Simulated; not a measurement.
Single-point calculation, with input and output: SiNH3

System: SiNH3.
Method: HF/def2-TZVP, RHF.

The geometry was optimised with B3LYP/def2-SVP.

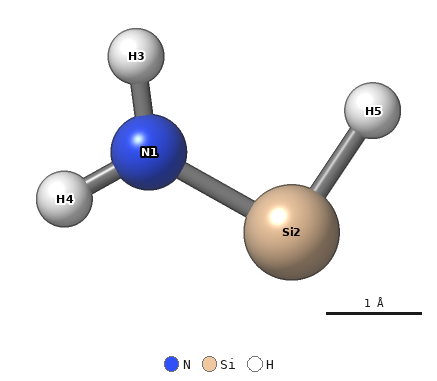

The structure (ball-and-stick view, seen on its broad side; atoms are numbered from 1 in the order of the input).

The input:
```yaml
crystal:
  periodic: [false, false, false]
  atoms:
    - {symbol: N, position_ang: [-0.975864, 0.786257, -0.678416]}
    - {symbol: Si, position_ang: [0.678120, 1.022394, -0.250705]}
    - {symbol: H, position_ang: [-1.748278, 0.585866, -0.047349]}
    - {symbol: H, position_ang: [-1.289514, 0.837499, -1.644774]}
    - {symbol: H, position_ang: [0.438137, 0.817984, 1.255944]}
basis:
  gaussian: {orbitals: def2-TZVP}
hamiltonian: {xc: hf}
```

Hardware: 1 thread of Arm Neoverse V1, 24 GiB of memory available, shared host.

Launch command:
```bash
dft run job.yaml --threads 1 --pin off --max-ram 3480MiB --events-out events.jsonl --progress --plain --runs-dir runs
```

Log:
```
Functional definition: HF
  name "HF"
  exchange = exact_x
  correlation = 0
622 factors; their error is unknown
mean field evaluation 1: about -9389.3911 eV, gradient 3.2e1 eV
mean field evaluation 2: about -9390.8010 eV, gradient 2.0e1 eV
mean field evaluation 4: about -9391.6441 eV, gradient 3.5e-1 eV
mean field evaluation 8: about -9391.8169 eV, gradient 4.0e-1 eV
mean field -9391.81703055 eV, -345.1429098706 hartree, gradient 1.9e-5 eV, S^2 0.000000; 0 other end points of the search recorded, 0 dependent functions left out
reference -9391.81703055 eV, -345.1429098706 hartree; 12, 12 occupied and 74, 74 virtual orbitals, 622 factors
Total energy: -9391.81703055 eV, -345.1429098706 hartree
```

Summary:

- outcome: converged
- total energy: −345.142910 hartree
- basis functions: 86
- SCF solution under orbital rotations: stable
- peak memory: 0.1 GiB

Timing: the run behind this (5 atoms in its input) took 0.32 s (wall time) on one thread of Arm Neoverse V1. The machine was shared, and the program was a development build.
